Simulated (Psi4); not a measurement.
# ZrO2: single-point calculation

ZrO2, computed with HF/def2-TZVP, RHF, core potentials def2 (Psi4 1.11).

The geometry comes from this level: PBE0-D4/def2-TZVP.

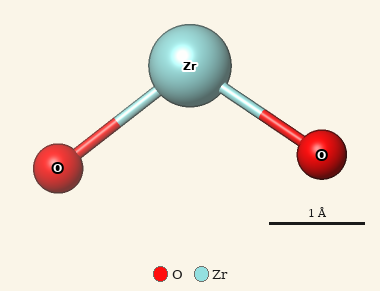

**Figure 1.** The structure (ball-and-stick view, seen at an oblique angle). Sticks mark near contacts.

### Input (job.py)
```python
import psi4

psi4.set_memory(1600000000)
psi4.set_num_threads(1)
psi4.set_output_file('psi4.out', False)

m = psi4.geometry("""
0 1
O      0.654500     1.252500     0.388400
Zr     0.348500    -0.481700     0.351800
O     -1.003000    -0.770800    -0.740100
units angstrom
symmetry c1
""")

options = {'basis': 'def2-TZVP', 'scf_type': 'df', 'guess': 'sad'}
psi4.set_options(options)

E = psi4.energy("scf", molecule=m)
print(f'scf energy: {E:.10f} Eh')
```

Run as:
```bash
python job.py
```

### The program's output
```
Psi4 1.11 release

   => Loading Basis Set <=

    Name: DEF2-TZVP
    Role: ORBITAL
    Keyword: BASIS

    !!!  WARNING: ECP capability is in beta. Please check occupations closely.  !!!

         ---------------------------------------------------------
                                   SCF
                              RHF Reference
                        1 Threads,   1525 MiB Core
         ---------------------------------------------------------

  ==> Geometry <==

    Molecular point group: c1
    Full point group: Cs

    Geometry (in Angstrom), charge = 0, multiplicity = 1:

       Center              X                  Y                   Z               Mass
    ------------   -----------------  -----------------  -----------------  -----------------
         O            0.452409087832     1.551807527452     0.000000000000    15.994914619570
         ZR           0.194059341371    -0.190512939197    -0.000000000000    89.904697700000
         O           -1.543183676930    -0.480966662475     0.000000000000    15.994914619570

  Running in c1 symmetry.

  Rotational constants: A =      0.66539  B =      0.25976  C =      0.18683 [cm^-1]
  Rotational constants: A =  19948.01286  B =   7787.53871  C =   5600.96748 [MHz]
  Nuclear repulsion =   69.572827701783453

  Charge       = 0
  Multiplicity = 1
  Electrons    = 28
  Nalpha       = 14
  Nbeta        = 14

  ==> Algorithm <==

  SCF Algorithm Type is DF.
  DIIS enabled.
  MOM disabled.
  Fractional occupation disabled.
  Guess Type is SAD.
  Energy threshold   = 1.00e-06
  Density threshold  = 1.00e-06
  Integral threshold = 1.00e-12

  ==> Primary Basis <==

  Basis Set: DEF2-TZVP
    Blend: DEF2-TZVP
    Number of shells: 36
    Number of basis functions: 102
    Number of Cartesian functions: 118
    Spherical Harmonics?: true
    Max angular momentum: 3

  Core potential: DEF2-TZVP
    Number of shells: 4
    Number of ECP primitives: 14
    Number of ECP core electrons: 28
    Max angular momentum: 3

   => Loading Basis Set <=

    Name: (DEF2-TZVP AUX)
    Role: JKFIT
    Keyword: DF_BASIS_SCF

  ==> Integral Setup <==

  DFHelper Memory: AOs need 0.036 GiB; user supplied 1.118 GiB.
  SCF_SUBTYPE=INCORE selected. In-core MEM_DF algorithm will be used.
  Using in-core AOs.

  ==> MemDFJK: Density-Fitted J/K Matrices <==

    J tasked:                   Yes
    K tasked:                   Yes
    wK tasked:                   No
    Memory [MiB]:              1144
    Algorithm:                 Core
    Schwarz Cutoff:           1E-12
    Mask sparsity (%):       1.5955
    Fitting Condition:        1E-10

   => Auxiliary Basis Set <=

  Basis Set: (DEF2-TZVP AUX)
    Blend: DEF2-UNIVERSAL-JKFIT
    Number of shells: 99
    Number of basis functions: 409
    Number of Cartesian functions: 570
    Spherical Harmonics?: true
    Max angular momentum: 6

  Minimum eigenvalue in the overlap matrix is 3.7859792165E-03.
  Reciprocal condition number of the overlap matrix is 8.1788960591E-04.
    Using symmetric orthogonalization.

  ==> Pre-Iterations <==

  SCF Guess: Superposition of Atomic Densities via on-the-fly atomic UHF (no occupation information).

   -------------------------
    Irrep   Nso     Nmo
   -------------------------
     A        102     102
   -------------------------
    Total     102     102
   -------------------------

  ==> Iterations <==

                           Total Energy        Delta E     RMS |[F,P]|

   @DF-RHF iter SAD:  -195.06191888958983   -1.95062e+02   0.00000e+00
   @DF-RHF iter   1:  -195.73936349344118   -6.77445e-01   1.11767e-02 DIIS/ADIIS
   @DF-RHF iter   2:  -193.00364390154516    2.73572e+00   2.57192e-02 DIIS/ADIIS
   @DF-RHF iter   3:  -196.31628979242387   -3.31265e+00   1.26577e-03 DIIS/ADIIS
   @DF-RHF iter   4:  -196.32456505546048   -8.27526e-03   3.66743e-04 DIIS/ADIIS
   @DF-RHF iter   5:  -196.32549326378341   -9.28208e-04   2.15603e-04 DIIS/ADIIS
   @DF-RHF iter   6:  -196.32578450736412   -2.91244e-04   1.18620e-04 DIIS/ADIIS
   @DF-RHF iter   7:  -196.32591066548648   -1.26158e-04   3.84246e-05 DIIS
   @DF-RHF iter   8:  -196.32594357001076   -3.29045e-05   1.30201e-05 DIIS
   @DF-RHF iter   9:  -196.32594658507142   -3.01506e-06   4.45264e-06 DIIS
   @DF-RHF iter  10:  -196.32594697265765   -3.87586e-07   1.36139e-06 DIIS
   @DF-RHF iter  11:  -196.32594702857415   -5.59165e-08   5.61573e-07 DIIS
  Energy and wave function converged.

  ==> Post-Iterations <==

    Orbital Energies [Eh]
    ---------------------

    Doubly Occupied:

       1A    -20.477822     2A    -20.477816     3A     -2.548552
       4A     -1.583709     5A     -1.562879     6A     -1.531900
       7A     -1.116884     8A     -1.095957     9A     -0.478690
      10A     -0.457114    11A     -0.431457    12A     -0.411275
      13A     -0.404743    14A     -0.383777

    Virtual:

      15A     -0.043468    16A      0.014000    17A      0.044086
      18A      0.057584    19A      0.112346    20A      0.117037
      21A      0.124215    22A      0.147676    23A      0.153446
      24A      0.218621    25A      0.242064    26A      0.243870
      27A      0.245670    28A      0.248275    29A      0.287322
      30A      0.294922    31A      0.368145    32A      0.403868
      33A      0.707481    34A      0.730990    35A      0.779330
      36A      0.781677    37A      0.789120    38A      0.833433
      39A      0.967599    40A      0.975022    41A      0.993527
      42A      1.001103    43A      1.006017    44A      1.015880
      45A      1.029552    46A      1.055192    47A      1.110614
      48A      1.120193    49A      1.150055    50A      1.161106
      51A      1.161682    52A      1.196805    53A      1.237395
      54A      1.286068    55A      1.803164    56A      1.822935
      57A      1.849204    58A      1.888720    59A      1.921392
      60A      1.947051    61A      2.243676    62A      2.268662
      63A      2.307239    64A      2.319285    65A      2.516243
      66A      2.545891    67A      3.167636    68A      3.172744
      69A      3.190078    70A      3.239433    71A      3.402608
      72A      3.435781    73A      3.856117    74A      3.918169
      75A      5.634256    76A      5.641832    77A      5.650878
      78A      5.654812    79A      5.656289    80A      5.658305
      81A      5.659224    82A      5.682209    83A      5.691977
      84A      5.707843    85A      5.713360    86A      5.720436
      87A      5.787443    88A      5.791166    89A      6.820663
      90A      6.842613    91A      6.850909    92A      6.866573
      93A      7.061447    94A      7.079851    95A      7.081420
      96A      7.147129    97A      7.288810    98A      7.342201
      99A     20.652030   100A     45.028071   101A     45.047814
     102A     72.794973

    Final Occupation by Irrep:
              A
    DOCC [    14 ]
    NA   [    14 ]
    NB   [    14 ]

  @DF-RHF Final Energy:  -196.32594702857415

   => Energetics <=

    Nuclear Repulsion Energy =             69.5728277017834529
    One-Electron Energy =                -425.8722611883928266
    Two-Electron Energy =                 159.9734864580352109
    Total Energy =                       -196.3259470285741486

Computation Completed

Properties will be evaluated at   0.000000,   0.000000,   0.000000 [a0]

Properties computed using the SCF density matrix

 Multipole Moments:

 ------------------------------------------------------------------------------------
     Multipole            Electronic (a.u.)      Nuclear  (a.u.)        Total (a.u.)
 ------------------------------------------------------------------------------------

 L = 1.  Multiply by 2.5417464519 to convert [e a0] to [Debye]
 Dipole X            :         14.7487836          -12.0894938            2.6592898
 Dipole Y            :        -14.4792939           11.8685603           -2.6107336
 Dipole Z            :          0.0000072            0.0000000            0.0000072
 Magnitude           :                                                    3.7266274

 ------------------------------------------------------------------------------------

	total time  =          1 seconds =       0.02 minutes
```

### Standard output
```
scf energy: -196.3259470286 Eh
```

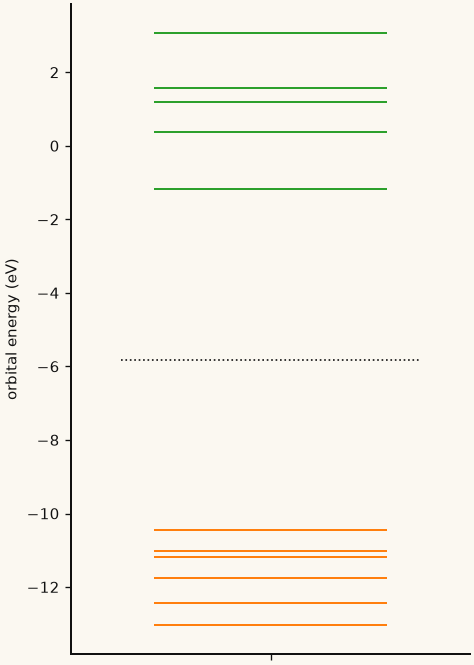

**Figure 2.** Orbital energies near the frontier; the dotted line parts filled from empty levels, and levels within 0.02 eV of each other stand side by side. Highest filled −10.44 eV, lowest empty −1.18 eV, 9.26 eV apart.

### Results in brief

| quantity | value |
| --- | --- |
| outcome | converged |
| total energy | −196.325947 hartree |
| basis functions | 102 |
| HOMO | −10.44 eV |
| LUMO | −1.18 eV |
| dipole moment | 9.47 D |
| hardware | 1 thread of Intel Xeon (Sapphire Rapids), 16 GiB of memory available, shared host |
| wall time | 2.4 s |
| peak memory | 0.22 GiB |
